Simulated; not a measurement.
Geometry relaxation, with input and output: C₃H₆B

C₃H₆B, multiplicity 2, computed with B3LYP/def2-SVP, UKS.

Figures and captions count atoms from 1; the log counts them from 0 in places.

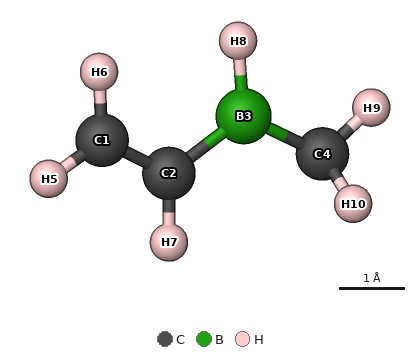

**Figure 1.** The input geometry (ball-and-stick view, seen at a tilt; atoms are numbered from 1 in the order of the input). Bond lengths as drawn: B–C 1.54 to 1.56 Å, B–H 1.20 Å, C–C 1.34 Å and C–H 1.09 to 1.10 Å.

Input file
```yaml
crystal:
  periodic: [false, false, false]
  atoms:
    - {symbol: C, position_ang: [-1.811200, 0.396800, 0.970100]}
    - {symbol: C, position_ang: [-0.942800, -0.124700, 0.097600]}
    - {symbol: B, position_ang: [0.556800, 0.239600, 0.148600]}
    - {symbol: C, position_ang: [1.587000, -0.368900, -0.853000]}
    - {symbol: H, position_ang: [-2.871700, 0.158400, 0.964800]}
    - {symbol: H, position_ang: [-1.475800, 1.092700, 1.734300]}
    - {symbol: H, position_ang: [-1.331100, -0.818800, -0.648500]}
    - {symbol: H, position_ang: [0.894500, 1.017600, 1.001800]}
    - {symbol: H, position_ang: [2.618100, -0.040700, -0.722200]}
    - {symbol: H, position_ang: [1.561700, -1.464800, -0.790200]}
basis:
  gaussian: {orbitals: def2-SVP}
magnetization: {spin_polarized: true, initial_magnetization: 1}
hamiltonian: {xc: {name: B3LYP}}
relax: {}
```

Run as:
```bash
dft run input.yaml --threads 1 --pin off --max-ram 3480MiB --events-out events.jsonl --progress --plain --runs-dir runs
```

What the program printed
```
The last accepted step is kept in runs//last_step.txt (removed where the run ends without a failure and the disk answers)
Functional definition: B3LYP
  name "B3LYP"
  parameter a0 = 0.2
  parameter ax = 0.72
  parameter ac = 0.81
  exchange = (1 - a0 - ax)*slater_x + ax*b88_x + a0*exact_x
  correlation = (1 - ac)*vwn_rpa_c + ac*lyp_c
993 factors; integrals over basis functions are off by at most 4.1e-4 eV
mean field evaluation 1: about -3873.7301 eV, gradient 3.3e1 eV
mean field evaluation 2: about -3873.0536 eV, gradient 3.5e1 eV
mean field evaluation 4: about -3879.8072 eV, gradient 1.8e0 eV
mean field evaluation 8: about -3879.8491 eV, gradient 5.3e-2 eV
mean field evaluation 16: about -3879.8492 eV, gradient 2.2e-4 eV
mean field -3879.84916053 eV, -142.5818267933 hartree, gradient 2.5e-5 eV, S^2 0.754992; 0 other end points of the search recorded, 0 dependent functions left out
the calculation of the forces begins
reference -3879.84938721 eV, -142.5818351235 hartree; 15, 14 occupied and 71, 72 virtual orbitals, 993 factors
relax step   1: F+E_penalty+E_count = -3879.84916053 eV  Δ(F+E_penalty+E_count) = +0.000e0 eV  max|allowed force component| = 2.338e0 eV/Å  Δτ_max = 0.0000 Å  (32 SCF iters, accepted)
these checks for a lower state are left out or cut short: starts, cluster_reference, orbital_swaps, neighbouring_geometries, increment
993 factors; integrals over basis functions are off by at most 5.3e-4 eV
mean field -3880.15201244 eV, -142.5929563956 hartree, gradient 2.4e-5 eV, S^2 0.755979; 0 other end points of the search recorded, 0 dependent functions left out
the calculation of the forces begins
reference -3880.15224334 eV, -142.5929648812 hartree; 15, 14 occupied and 71, 72 virtual orbitals, 993 factors
relax step   2: F+E_penalty+E_count = -3880.15201244 eV  Δ(F+E_penalty+E_count) = -3.029e-1 eV  max|allowed force component| = 1.717e0 eV/Å  Δτ_max = 0.1944 Å  (36 SCF iters, accepted)
these checks for a lower state are left out or cut short: starts, cluster_reference, orbital_swaps, neighbouring_geometries, increment
993 factors; integrals over basis functions are off by at most 4.3e-4 eV
mean field evaluation 32: about -3880.3167 eV, gradient 4.3e-3 eV
mean field -3880.31669293 eV, -142.5990082922 hartree, gradient 1.1e-5 eV, S^2 0.756929; 0 other end points of the search recorded, 0 dependent functions left out
the calculation of the forces begins
reference -3880.31692308 eV, -142.5990167501 hartree; 15, 14 occupied and 71, 72 virtual orbitals, 993 factors
relax step   3: F+E_penalty+E_count = -3880.31669293 eV  Δ(F+E_penalty+E_count) = -1.647e-1 eV  max|allowed force component| = 2.891e-1 eV/Å  Δτ_max = 0.2000 Å  (37 SCF iters, accepted)
these checks for a lower state are left out or cut short: starts, cluster_reference, orbital_swaps, neighbouring_geometries, increment
993 factors; integrals over basis functions are off by at most 4.3e-4 eV
mean field -3880.33918612 eV, -142.5998349015 hartree, gradient 1.7e-5 eV, S^2 0.757019; 0 other end points of the search recorded, 0 dependent functions left out
the calculation of the forces begins
reference -3880.33941782 eV, -142.5998434162 hartree; 15, 14 occupied and 71, 72 virtual orbitals, 993 factors
relax step   4: F+E_penalty+E_count = -3880.33918612 eV  Δ(F+E_penalty+E_count) = -2.249e-2 eV  max|allowed force component| = 1.218e-1 eV/Å  Δτ_max = 0.1745 Å  (35 SCF iters, accepted)
these checks for a lower state are left out or cut short: starts, cluster_reference, orbital_swaps, neighbouring_geometries, increment
993 factors; integrals over basis functions are off by at most 4.4e-4 eV
mean field -3880.31735886 eV, -142.5990327647 hartree, gradient 1.8e-5 eV, S^2 0.757476; 0 other end points of the search recorded, 0 dependent functions left out
the calculation of the forces begins
reference -3880.31759030 eV, -142.5990412698 hartree; 15, 14 occupied and 71, 72 virtual orbitals, 993 factors
relax step   5: F+E_penalty+E_count = -3880.31735886 eV  Δ(F+E_penalty+E_count) = +2.183e-2 eV  max|allowed force component| = 2.376e-1 eV/Å  Δτ_max = 0.1119 Å  (35 SCF iters, rejected (line search))
these checks for a lower state are left out or cut short: starts, cluster_reference, orbital_swaps, neighbouring_geometries, increment
993 factors; integrals over basis functions are off by at most 4.4e-4 eV
mean field -3880.34248761 eV, -142.5999562291 hartree, gradient 2.0e-5 eV, S^2 0.757219; 0 other end points of the search recorded, 0 dependent functions left out
the calculation of the forces begins
reference -3880.34271910 eV, -142.5999647360 hartree; 15, 14 occupied and 71, 72 virtual orbitals, 993 factors
relax step   6: F+E_penalty+E_count = -3880.34248761 eV  Δ(F+E_penalty+E_count) = -3.301e-3 eV  max|allowed force component| = 5.017e-2 eV/Å  Δτ_max = 0.0559 Å  (35 SCF iters, accepted)
these checks for a lower state are left out or cut short: starts, cluster_reference, orbital_swaps, neighbouring_geometries, increment
993 factors; integrals over basis functions are off by at most 4.4e-4 eV
mean field -3880.34273436 eV, -142.5999652970 hartree, gradient 2.3e-5 eV, S^2 0.757262; 0 other end points of the search recorded, 0 dependent functions left out
the calculation of the forces begins
reference -3880.34296599 eV, -142.5999738092 hartree; 15, 14 occupied and 71, 72 virtual orbitals, 993 factors
relax step   7: F+E_penalty+E_count = -3880.34273436 eV  Δ(F+E_penalty+E_count) = -2.467e-4 eV  max|allowed force component| = 2.294e-2 eV/Å  Δτ_max = 0.0221 Å  (36 SCF iters, accepted)
these checks for a lower state are left out or cut short: starts, cluster_reference, orbital_swaps, neighbouring_geometries, increment
993 factors; integrals over basis functions are off by at most 4.4e-4 eV
mean field evaluation 64: about -3880.3414 eV, gradient 4.0e-1 eV
mean field -3880.34306273 eV, -142.5999773644 hartree, gradient 1.2e-5 eV, S^2 0.757241; 0 other end points of the search recorded, 0 dependent functions left out
the calculation of the forces begins
reference -3880.34329441 eV, -142.5999858785 hartree; 15, 14 occupied and 71, 72 virtual orbitals, 993 factors
relax step   8: F+E_penalty+E_count = -3880.34306273 eV  Δ(F+E_penalty+E_count) = -3.284e-4 eV  max|allowed force component| = 7.213e-3 eV/Å  Δτ_max = 0.0162 Å  (30 SCF iters, accepted)
```

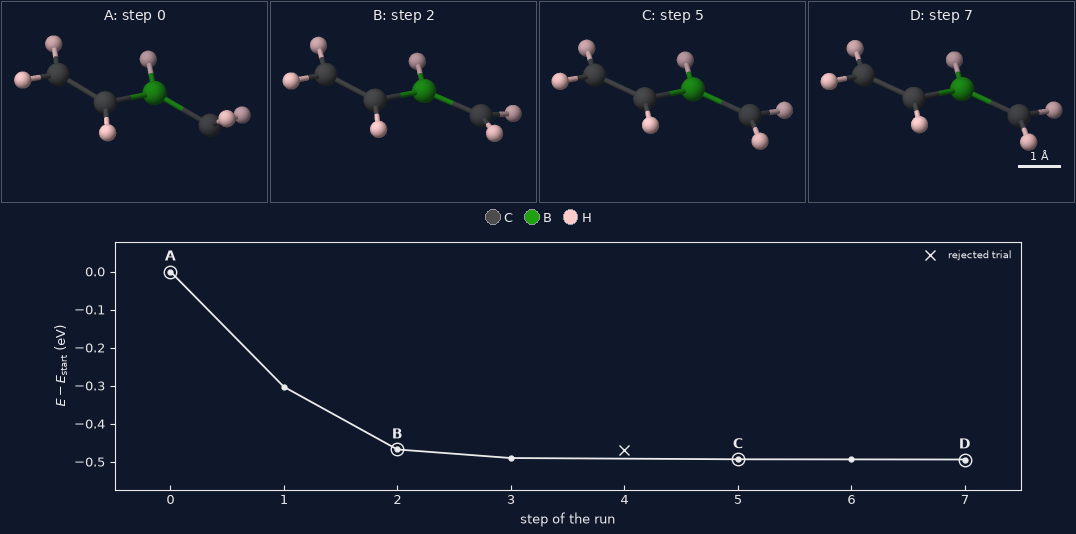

**Figure 2.** Frames of the relaxation (ball-and-stick view, seen at a tilt) above the curves, on which the letters mark them (the first geometry is step 0 here and step 1 in the log).

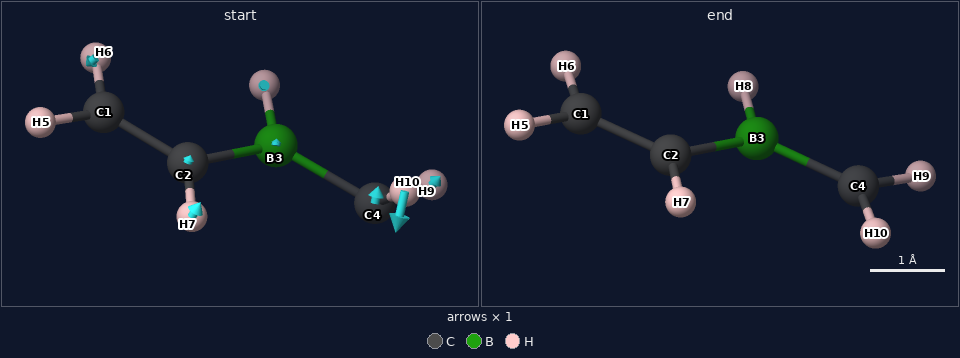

**Figure 3.** Before (left) and after (right) the relaxation, at one scale (ball-and-stick view, seen at a tilt). The teal arrows give the displacements, at true length. H10 moves most after the best rigid fit: 0.59 Å. Largest moves by element: H 0.59 Å, C 0.24 Å, B 0.10 Å. Distances before and after: B3–C4 1.560 → 1.534 Å, C1–C2 1.337 → 1.351 Å, C1–H5 1.087 → 1.097 Å, B3–H8 1.203 → 1.212 Å. Among the angles that change: B3–C4–H10 109.7° → 123.0°, B3–C4–H9 115.5° → 123.3°, H9–C4–H10 108.4° → 113.7°. After 7 geometry steps the energy has fallen by 0.494 eV. The largest force component goes from 2.3 to 0.0072 eV/Å. The line search rejected the trial step at point 4 (counted from 0) and went back. (Atoms are counted from 1 in the order of the input.)

```
993 factors; integrals over basis functions are off by at most 4.4e-4 eV
mean field -3880.34306273 eV, -142.5999773644 hartree, gradient 1.2e-5 eV, S^2 0.757241; 1 other end points of the search recorded, 0 dependent functions left out
the calculation of the forces begins
reference -3880.34329441 eV, -142.5999858785 hartree; 15, 14 occupied and 71, 72 virtual orbitals, 993 factors
Total energy: -3880.34329441 eV, -142.5999858785 hartree
Atom 0 at    -1.846986     0.419142     0.956780 Å, force     0.003490    -0.001115    -0.000826 eV/Å
Atom 1 at    -0.903782    -0.178288     0.196360 Å, force    -0.007213    -0.000698     0.002297 eV/Å
Atom 2 at     0.586718     0.239077     0.238088 Å, force     0.002016     0.001314     0.000467 eV/Å
Atom 3 at     1.644469    -0.453131    -0.631049 Å, force     0.004735     0.002175     0.001149 eV/Å
Atom 4 at    -2.903895     0.128122     0.932607 Å, force     0.000944     0.002395     0.001219 eV/Å
Atom 5 at    -1.584106     1.234055     1.640969 Å, force    -0.001230    -0.001508    -0.001889 eV/Å
Atom 6 at    -1.236599    -0.988989    -0.468089 Å, force    -0.000135    -0.001438    -0.000081 eV/Å
Atom 7 at     0.917191     1.138318     0.981017 Å, force    -0.000643    -0.001221    -0.002055 eV/Å
Atom 8 at     2.704335    -0.172089    -0.628258 Å, force     0.000117    -0.001183     0.001147 eV/Å
Atom 9 at     1.408156    -1.279018    -1.315125 Å, force    -0.002081     0.001279    -0.001428 eV/Å
Dipole moment:    -0.066787    -0.113585    -0.087871 e Å
```

Trajectory as extended XYZ (Å, eV, eV/Å), 8 frames, from step=1 to step=8
```
10
Properties=species:S:1:pos:R:3:forces:R:3 step=1 energy=-3879.84916
C    -1.8112    0.3968    0.9701   -0.2756   0.1138   0.2299
C    -0.9428   -0.1247    0.0976    0.3777  -0.1634  -0.1181
B     0.5568    0.2396    0.1486   -0.2740  -0.0049  -1.0840
C     1.5870   -0.3689   -0.8530    0.0755  -0.1225   2.3378
H    -2.8717    0.1584    0.9648   -0.3436  -0.0483   0.0036
H    -1.4758    1.0927    1.7343    0.0662   0.2168   0.2523
H    -1.3311   -0.8188   -0.6485   -0.0845  -0.1714  -0.2198
H     0.8945    1.0176    1.0018    0.2546   0.1363   0.1428
H     2.6181   -0.0407   -0.7222    0.3843   0.3383  -0.7612
H     1.5617   -1.4648   -0.7902   -0.1805  -0.2947  -0.7833
10
Properties=species:S:1:pos:R:3:forces:R:3 step=2 energy=-3880.15201
C    -1.8510    0.4056    0.9797   -0.0235   0.0641  -0.0126
C    -0.9477   -0.1397    0.1410    0.1157   0.1576  -0.2017
B     0.5460    0.2727    0.1795    0.6174  -0.6100  -0.1116
C     1.6533   -0.4053   -0.6838    0.5441  -1.2271   0.0246
H    -2.9190    0.1689    0.9434   -0.0548  -0.0713   0.0320
H    -1.5428    1.1353    1.7348    0.0040   0.0325   0.0414
H    -1.3162   -0.8483   -0.6110   -0.0242  -0.0866  -0.0101
H     0.8945    1.0526    1.0377   -0.0045   0.2519  -0.1118
H     2.7138   -0.0301   -0.8429   -1.2080  -0.2280   0.1628
H     1.5547   -1.5245   -0.9750    0.0338   1.7170   0.1870
10
Properties=species:S:1:pos:R:3:forces:R:3 step=3 energy=-3880.31669
C    -1.8387    0.4085    0.9743   -0.1109   0.0575   0.0470
C    -0.9210   -0.1438    0.1543   -0.0194  -0.0625  -0.1655
B     0.5788    0.2358    0.1930   -0.2848   0.1681   0.2891
C     1.6458   -0.4566   -0.6333    0.2501  -0.2340  -0.0807
H    -2.9007    0.1338    0.9470    0.0238  -0.0085  -0.0026
H    -1.5619    1.1670    1.7154    0.0526  -0.0075  -0.0059
H    -1.2905   -0.8845   -0.5713    0.0328  -0.0319   0.0511
H     0.9248    1.1117    0.9491   -0.0065   0.1412   0.0759
H     2.6683   -0.0616   -0.6945   -0.0201  -0.1267  -0.1087
H     1.4807   -1.4231   -1.1307    0.0824   0.1043  -0.0997
10
Properties=species:S:1:pos:R:3:forces:R:3 step=4 energy=-3880.33919
C    -1.8487    0.4228    0.9620    0.0150  -0.0398  -0.0368
C    -0.9186   -0.1741    0.1850    0.1101  -0.0146   0.0287
B     0.5781    0.2302    0.2260   -0.0065   0.0678   0.1218
C     1.6491   -0.4552   -0.6302    0.0086  -0.0377  -0.0434
H    -2.9105    0.1522    0.9273   -0.0058  -0.0074   0.0417
H    -1.5673    1.2095    1.6711   -0.0175   0.0336  -0.0353
H    -1.2608   -0.9749   -0.4863   -0.0251   0.0312  -0.0321
H     0.9160    1.1266    0.9757   -0.0519  -0.0470  -0.0522
H     2.6939   -0.1259   -0.6551    0.0280   0.0189   0.0224
H     1.4542   -1.3240   -1.2720   -0.0547  -0.0049  -0.0148
10
Properties=species:S:1:pos:R:3:forces:R:3 step=5 energy=-3880.31736 accepted=F
C    -1.8425    0.4101    0.9597   -0.0188   0.1815   0.1257
C    -0.9016   -0.1652    0.1823   -0.1898  -0.0157  -0.1911
B     0.5902    0.2337    0.2452   -0.0429   0.0311  -0.2376
C     1.6461   -0.4612   -0.6252    0.0202   0.0238   0.0873
H    -2.8849    0.0714    1.0004   -0.0159   0.0797  -0.1516
H    -1.5913    1.2713    1.5902    0.0250  -0.1397   0.1763
H    -1.2605   -0.9362   -0.5156    0.1428  -0.1952   0.1391
H     0.9113    1.1282    0.9910    0.0653   0.0370   0.0703
H     2.7027   -0.1699   -0.6229    0.0269  -0.0144  -0.0188
H     1.4162   -1.2949   -1.3017   -0.0129   0.0118   0.0003
10
Properties=species:S:1:pos:R:3:forces:R:3 step=6 energy=-3880.34249
C    -1.8446    0.4179    0.9578   -0.0236  -0.0209  -0.0157
C    -0.9081   -0.1774    0.1881    0.0215  -0.0043   0.0056
B     0.5816    0.2394    0.2343    0.0185   0.0112   0.0155
C     1.6425   -0.4535   -0.6279    0.0502  -0.0106  -0.0219
H    -2.9034    0.1347    0.9381   -0.0073  -0.0082   0.0008
H    -1.5711    1.2237    1.6475   -0.0039   0.0208   0.0080
H    -1.2387   -0.9839   -0.4832   -0.0239   0.0204   0.0174
H     0.9132    1.1386    0.9775   -0.0170  -0.0042  -0.0043
H     2.6992   -0.1588   -0.6312   -0.0143  -0.0147  -0.0035
H     1.4149   -1.2936   -1.2977    0.0000   0.0104  -0.0018
10
Properties=species:S:1:pos:R:3:forces:R:3 step=7 energy=-3880.34273
C    -1.8477    0.4185    0.9572   -0.0028  -0.0183  -0.0133
C    -0.9017   -0.1728    0.1959    0.0122   0.0058   0.0100
B     0.5900    0.2425    0.2388   -0.0169   0.0052   0.0147
C     1.6434   -0.4547   -0.6307    0.0167   0.0125   0.0051
H    -2.9025    0.1229    0.9258   -0.0227   0.0014   0.0088
H    -1.5927    1.2288    1.6484    0.0184   0.0229   0.0088
H    -1.2346   -0.9806   -0.4718    0.0064  -0.0064  -0.0107
H     0.9253    1.1410    0.9815   -0.0126  -0.0104  -0.0105
H     2.7022   -0.1697   -0.6389    0.0007  -0.0067  -0.0003
H     1.4038   -1.2888   -1.3030    0.0006  -0.0060  -0.0127
10
Properties=species:S:1:pos:R:3:forces:R:3 step=8 energy=-3880.34306
C    -1.8470    0.4191    0.9568    0.0035  -0.0011  -0.0008
C    -0.9038   -0.1783    0.1964   -0.0072  -0.0007   0.0023
B     0.5867    0.2391    0.2381    0.0020   0.0013   0.0005
C     1.6445   -0.4531   -0.6310    0.0047   0.0022   0.0011
H    -2.9039    0.1281    0.9326    0.0009   0.0024   0.0012
H    -1.5841    1.2341    1.6410   -0.0012  -0.0015  -0.0019
H    -1.2366   -0.9890   -0.4681   -0.0001  -0.0014  -0.0001
H     0.9172    1.1383    0.9810   -0.0006  -0.0012  -0.0021
H     2.7043   -0.1721   -0.6283    0.0001  -0.0012   0.0011
H     1.4082   -1.2790   -1.3151   -0.0021   0.0013  -0.0014
```

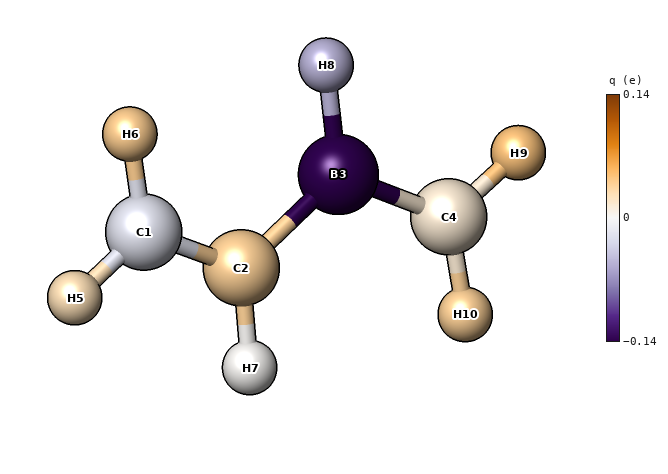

**Figure 4.** Mulliken charges, as the colour of each atom (ball-and-stick view, seen at a tilt; atoms are numbered from 1 in the order of the input). By element: C −0.02 to +0.04, B −0.14 and H −0.05 to +0.05 e.

Summary

| quantity | value |
| --- | --- |
| outcome | converged |
| total energy | −142.599986 hartree |
| basis functions | 86 |
| largest force | 0.008 eV/Å |
| ⟨S²⟩ | 0.757 |
| SCF solution under orbital rotations | stable |
| dipole moment | 0.76 D |
| hardware | 1 thread of Arm Neoverse V1, 24 GiB of memory available, shared host |
| wall time | 47 s |
| peak memory | 0.2 GiB |
